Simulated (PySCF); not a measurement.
# H2O: NMR shifts at several levels of theory, part 2 of 2

PySCF 2.14.0. Atoms count from 0. The steps go on from the part before.

## 8. NMR shieldings: PBE0/aug-pcSseg-1

Job settings and geometry (Å):

```
{"job": {"kind": "nmr", "xc": "PBE0", "basis": "aug-pcSseg-1", "pop": false}, "charge": 0, "multiplicity": 1}
O      0.004291     0.378521    -0.002555
H     -0.768585    -0.189524    -0.011120
H      0.775774    -0.191535     0.001121
```

With the program's defaults for keys left out, this is: GIAO PBE0/aug-pcSseg-1 NMR shielding, non-relativistic, gas phase.

What it wrote:

```text
coarse grid: 2328 points
cycle   1  E = -76.2564314809  dE = -7.908e-03  |g| = 6.345e-01  |ddm| = 1.440e+00
cycle   2  E = -76.1527060360  dE =  1.037e-01  |g| = 9.839e-01  |ddm| = 1.045e+00
cycle   3  E = -76.3293126982  dE = -1.766e-01  |g| = 3.085e-02  |ddm| = 6.491e-01
cycle   4  E = -76.3294931400  dE = -1.804e-04  |g| = 4.891e-03  |ddm| = 2.369e-02
cycle   5  E = -76.3294968190  dE = -3.679e-06  |g| = 7.241e-04  |ddm| = 2.733e-03
final grid: 21952 points
cycle   6  E = -76.3442045190  dE = -6.533e-06  |g| = 4.290e-03  |ddm| = 8.028e-03
cycle   7  E = -76.3442010484  dE =  3.471e-06  |g| = 6.202e-03  |ddm| = 6.238e-03
cycle   8  E = -76.3442074807  dE = -6.432e-06  |g| = 1.117e-04  |ddm| = 3.667e-03
cycle   9  E = -76.3442074832  dE = -2.518e-09  |g| = 6.608e-06  |ddm| = 1.062e-04
cycle  10  E = -76.3442074832  dE = -1.558e-11  |g| = 1.151e-06  |ddm| = 7.002e-06
converged SCF energy = -76.3442074832

GIAO shielding tensors (ppm)
atom      isotropic    diamagn.    paramagn.     s11        s22        s33       span
  0 O      325.180     391.743     -66.563    295.867    316.674    363.000     67.133
  1 H       30.729      30.697       0.031     23.475     24.969     43.742     20.267
  2 H       30.728      30.693       0.035     23.474     24.969     43.740     20.266
```

Wall time 0.4 s (1 thread, shared host).

This run: δ O0 0.0, H1 0.93 ppm (means over like atoms).

## 9. Shielding tensors: PBE0/IGLO-II

Job settings and geometry (Å):

```
{"job": {"kind": "nmr", "xc": "PBE0", "basis": "IGLO-II", "pop": false}, "charge": 0, "multiplicity": 1}
O      0.004291     0.378521    -0.002555
H     -0.768585    -0.189524    -0.011120
H      0.775774    -0.191535     0.001121
```

With the program's defaults for keys left out, this is: GIAO PBE0/IGLO-II NMR shielding, non-relativistic, gas phase.

What it wrote:

```text
coarse grid: 2328 points
cycle   1  E = -76.2858726261  dE =  2.717e-03  |g| = 6.654e-01  |ddm| = 9.288e-01
cycle   2  E = -76.2210127947  dE =  6.486e-02  |g| = 9.178e-01  |ddm| = 7.013e-01
cycle   3  E = -76.3628383547  dE = -1.418e-01  |g| = 2.371e-02  |ddm| = 4.071e-01
cycle   4  E = -76.3629269898  dE = -8.864e-05  |g| = 3.872e-03  |ddm| = 1.022e-02
cycle   5  E = -76.3629290153  dE = -2.026e-06  |g| = 3.433e-04  |ddm| = 1.801e-03
final grid: 21952 points
cycle   6  E = -76.3655281329  dE = -1.607e-05  |g| = 2.988e-03  |ddm| = 5.685e-03
cycle   7  E = -76.3655274161  dE =  7.169e-07  |g| = 3.343e-03  |ddm| = 2.322e-03
cycle   8  E = -76.3655291106  dE = -1.695e-06  |g| = 3.831e-04  |ddm| = 1.479e-03
cycle   9  E = -76.3655291346  dE = -2.398e-08  |g| = 9.146e-06  |ddm| = 1.577e-04
cycle  10  E = -76.3655291346  dE = -1.766e-11  |g| = 2.524e-06  |ddm| = 6.624e-06
converged SCF energy = -76.3655291346

GIAO shielding tensors (ppm)
atom      isotropic    diamagn.    paramagn.     s11        s22        s33       span
  0 O      336.105     386.568     -50.463    312.481    335.729    360.106     47.625
  1 H       31.731      30.642       1.089     24.793     26.272     44.128     19.335
  2 H       31.730      30.638       1.091     24.792     26.271     44.126     19.334
```

It took 0.3 s on 1 thread, shared host.

Key values: δ O0 0.0, H1 0.37 ppm (means over like atoms).

## 10. Nuclear shieldings: PBE0/Sadlej pVTZ

Job settings and geometry (Å):

```
{"job": {"kind": "nmr", "xc": "PBE0", "basis": "Sadlej pVTZ", "pop": false}, "charge": 0, "multiplicity": 1}
O      0.004291     0.378521    -0.002555
H     -0.768585    -0.189524    -0.011120
H      0.775774    -0.191535     0.001121
```

With the program's defaults for keys left out, this is: GIAO PBE0/Sadlej pVTZ NMR shielding, non-relativistic, gas phase.

What it wrote:

```text
coarse grid: 2328 points
cycle   1  E = -76.2961317890  dE = -2.964e-03  |g| = 6.145e-01  |ddm| = 2.135e+00
cycle   2  E = -76.1896595903  dE =  1.065e-01  |g| = 9.684e-01  |ddm| = 1.017e+00
cycle   3  E = -76.3703202796  dE = -1.807e-01  |g| = 2.473e-02  |ddm| = 5.765e-01
cycle   4  E = -76.3704418338  dE = -1.216e-04  |g| = 5.054e-03  |ddm| = 2.317e-02
cycle   5  E = -76.3704462540  dE = -4.420e-06  |g| = 6.211e-04  |ddm| = 3.898e-03
final grid: 21952 points
cycle   6  E = -76.3712502059  dE = -1.027e-05  |g| = 2.736e-03  |ddm| = 1.694e-02
cycle   7  E = -76.3712489560  dE =  1.250e-06  |g| = 3.671e-03  |ddm| = 3.832e-03
cycle   8  E = -76.3712514400  dE = -2.484e-06  |g| = 2.172e-04  |ddm| = 2.347e-03
cycle   9  E = -76.3712514487  dE = -8.697e-09  |g| = 2.382e-05  |ddm| = 1.294e-04
cycle  10  E = -76.3712514489  dE = -1.223e-10  |g| = 1.919e-06  |ddm| = 2.353e-05
converged SCF energy = -76.3712514489

GIAO shielding tensors (ppm)
atom      isotropic    diamagn.    paramagn.     s11        s22        s33       span
  0 O      337.589     348.661     -11.072    308.782    333.274    370.711     61.929
  1 H       31.519      33.273      -1.754     24.871     25.773     43.913     19.042
  2 H       31.518      33.269      -1.752     24.870     25.772     43.911     19.040
```

Wall time 0.4 s (1 thread, shared host).

This run: δ O0 0.0, H1 0.57 ppm (means over like atoms).

## 11. NMR shieldings: PBE0/ANO-RCC-VDZP

Job settings and geometry (Å):

```
{"job": {"kind": "nmr", "xc": "PBE0", "basis": "ANO-RCC-VDZP", "pop": false}, "charge": 0, "multiplicity": 1}
O      0.004291     0.378521    -0.002555
H     -0.768585    -0.189524    -0.011120
H      0.775774    -0.191535     0.001121
```

Level: GIAO PBE0/ANO-RCC-VDZP NMR shielding, non-relativistic, gas phase.

What it wrote:

```text
coarse grid: 2328 points
cycle   1  E = -76.2962727501  dE =  2.555e-03  |g| = 6.117e-01  |ddm| = 1.986e+00
cycle   2  E = -76.2039882595  dE =  9.228e-02  |g| = 9.210e-01  |ddm| = 9.250e-01
cycle   3  E = -76.3720575657  dE = -1.681e-01  |g| = 2.427e-02  |ddm| = 5.361e-01
cycle   4  E = -76.3721713679  dE = -1.138e-04  |g| = 3.875e-03  |ddm| = 1.587e-02
cycle   5  E = -76.3721738957  dE = -2.528e-06  |g| = 4.551e-04  |ddm| = 2.555e-03
final grid: 21952 points
cycle   6  E = -76.3696952673  dE = -9.976e-06  |g| = 2.695e-03  |ddm| = 1.641e-02
cycle   7  E = -76.3696938514  dE =  1.416e-06  |g| = 3.773e-03  |ddm| = 3.697e-03
cycle   8  E = -76.3696966467  dE = -2.795e-06  |g| = 1.121e-04  |ddm| = 2.160e-03
cycle   9  E = -76.3696966491  dE = -2.396e-09  |g| = 1.733e-05  |ddm| = 6.473e-05
cycle  10  E = -76.3696966492  dE = -6.378e-11  |g| = 1.507e-06  |ddm| = 1.719e-05
converged SCF energy = -76.3696966492

GIAO shielding tensors (ppm)
atom      isotropic    diamagn.    paramagn.     s11        s22        s33       span
  0 O      334.431     379.147     -44.716    307.506    324.687    371.099     63.593
  1 H       30.826      31.363      -0.536     23.925     24.753     43.801     19.875
  2 H       30.825      31.358      -0.533     23.925     24.753     43.799     19.874
```

Run time: 0.3 s. Hardware: 1 thread, shared host.

In short: δ O0 0.0, H1 0.94 ppm (means over like atoms).

## 12. NMR shieldings: PBE0/pcseg-1

Job settings and geometry (Å):

```
{"job": {"kind": "nmr", "xc": "PBE0", "basis": "pcseg-1", "pop": false}, "charge": 0, "multiplicity": 1}
O      0.004291     0.378521    -0.002555
H     -0.768585    -0.189524    -0.011120
H      0.775774    -0.191535     0.001121
```

Level: GIAO PBE0/pcseg-1 NMR shielding, non-relativistic, gas phase.

What it wrote:

```text
coarse grid: 2328 points
cycle   1  E = -76.2429518405  dE = -9.694e-03  |g| = 6.008e-01  |ddm| = 1.330e+00
cycle   2  E = -76.1985700873  dE =  4.438e-02  |g| = 7.835e-01  |ddm| = 7.865e-01
cycle   3  E = -76.3087793686  dE = -1.102e-01  |g| = 2.269e-02  |ddm| = 4.569e-01
cycle   4  E = -76.3088709994  dE = -9.163e-05  |g| = 2.244e-03  |ddm| = 1.158e-02
cycle   5  E = -76.3088718683  dE = -8.689e-07  |g| = 3.061e-04  |ddm| = 1.308e-03
final grid: 21952 points
cycle   6  E = -76.3235870687  dE = -6.854e-06  |g| = 2.511e-03  |ddm| = 7.018e-03
cycle   7  E = -76.3235863016  dE =  7.672e-07  |g| = 3.274e-03  |ddm| = 3.316e-03
cycle   8  E = -76.3235881809  dE = -1.879e-06  |g| = 3.677e-05  |ddm| = 1.831e-03
cycle   9  E = -76.3235881813  dE = -3.586e-10  |g| = 3.142e-06  |ddm| = 4.041e-05
converged SCF energy = -76.3235881813

GIAO shielding tensors (ppm)
atom      isotropic    diamagn.    paramagn.     s11        s22        s33       span
  0 O      339.546     384.011     -44.466    316.212    341.392    361.033     44.822
  1 H       31.174      30.957       0.217     24.045     25.525     43.951     19.906
  2 H       31.173      30.953       0.220     24.044     25.525     43.949     19.905
```

Run time: 0.2 s. Hardware: 1 thread, shared host.

Key values: δ O0 0.0, H1 0.70 ppm (means over like atoms).

## 13. NMR shieldings: PBE0/MINI

Job settings and geometry (Å):

```
{"job": {"kind": "nmr", "xc": "PBE0", "basis": "MINI", "pop": false}, "charge": 0, "multiplicity": 1}
O      0.004291     0.378521    -0.002555
H     -0.768585    -0.189524    -0.011120
H      0.775774    -0.191535     0.001121
```

Method: GIAO PBE0/MINI NMR shielding, non-relativistic, gas phase.

What it wrote:

```text
coarse grid: 2328 points
cycle   1  E = -75.6885800051  dE =  1.112e-01  |g| = 4.120e-01  |ddm| = 1.718e+00
cycle   2  E = -75.7249744152  dE = -3.639e-02  |g| = 2.868e-01  |ddm| = 1.114e+00
cycle   3  E = -75.7530378961  dE = -2.806e-02  |g| = 1.796e-03  |ddm| = 4.332e-01
cycle   4  E = -75.7530391030  dE = -1.207e-06  |g| = 1.095e-04  |ddm| = 3.527e-03
final grid: 21952 points
cycle   5  E = -75.7599536698  dE = -1.191e-06  |g| = 1.593e-03  |ddm| = 5.693e-03
cycle   6  E = -75.7599541454  dE = -4.755e-07  |g| = 1.079e-03  |ddm| = 4.023e-03
cycle   7  E = -75.7599545429  dE = -3.976e-07  |g| = 2.301e-06  |ddm| = 1.610e-03
cycle   8  E = -75.7599545429  dE = -2.260e-12  |g| = 1.227e-07  |ddm| = 5.089e-06
converged SCF energy = -75.7599545429

GIAO shielding tensors (ppm)
atom      isotropic    diamagn.    paramagn.     s11        s22        s33       span
  0 O      376.349     382.209      -5.859    367.579    371.693    389.776     22.197
  1 H       30.688      26.590       4.098     24.231     26.250     41.584     17.353
  2 H       30.688      26.591       4.097     24.231     26.250     41.583     17.352
```

Run time: 0.1 s. Hardware: 1 thread, shared host.

This run: δ O0 0.0, H1 0.03 ppm (means over like atoms).

## 14. Run by run: NMR shifts

Isotropic shieldings (ppm), means over like atoms, with basis size and wall time:

```
              run     H1     O0  functions   time
       PBE0/pcJ-1  30.97  338.3         47  0.4 s
       PBE0/3-21G  33.00  332.1         13  0.2 s
    PBE0/6-311G**  31.75  343.3         30  0.3 s
   PBE0/6-31++G**  31.04  338.1         30  0.3 s
   PBE0/def2-SVPD  31.12  338.3         39  0.4 s
  PBE0/def2-TZVPP  31.04  333.1         59  0.5 s
PBE0/aug-pcSseg-1  30.73  325.2         44  0.4 s
     PBE0/IGLO-II  31.73  336.1         34  0.3 s
 PBE0/Sadlej pVTZ  31.52  337.6         42  0.4 s
PBE0/ANO-RCC-VDZP  30.83  334.4         24  0.3 s
     PBE0/pcseg-1  31.17  339.5         24  0.2 s
        PBE0/MINI  30.69  376.3          7  0.1 s
```

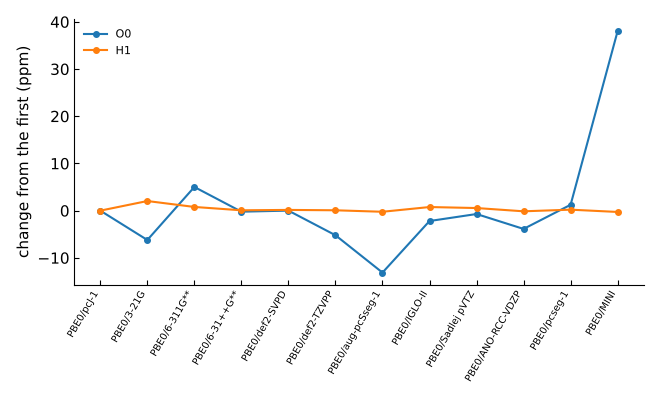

How the tabulated atoms move from run to run.

## 15. Outcome

The summary covers parts 1 to 2.

| quantity | value |
| --- | --- |
| ¹H shifts against TMS (PBE0/pcJ-1, means over atoms taken as alike) | 0.85 ppm |
| shieldings of O (PBE0/pcJ-1) | O0 338.3 ppm |
| range of the shielding of O0 | 325.2 to 376.3 ppm |
| property runs in this session | 12, of which 0 failed and 1 gave unsound results |

What this shows: Single values in the summary come from the first run of each kind that ended normally (PBE0/pcJ-1), which need not be the best level. At PBE0/pcJ-1: Shielding is most anisotropic at O0 (span 43 ppm, paramagnetic term -50 ppm). Across the 12 runs the shielding of O0 moves most, between 325.2 (PBE0/aug-pcSseg-1) and 376.3 ppm (PBE0/MINI). A minimal basis is unusable for shieldings, so that end is no result.
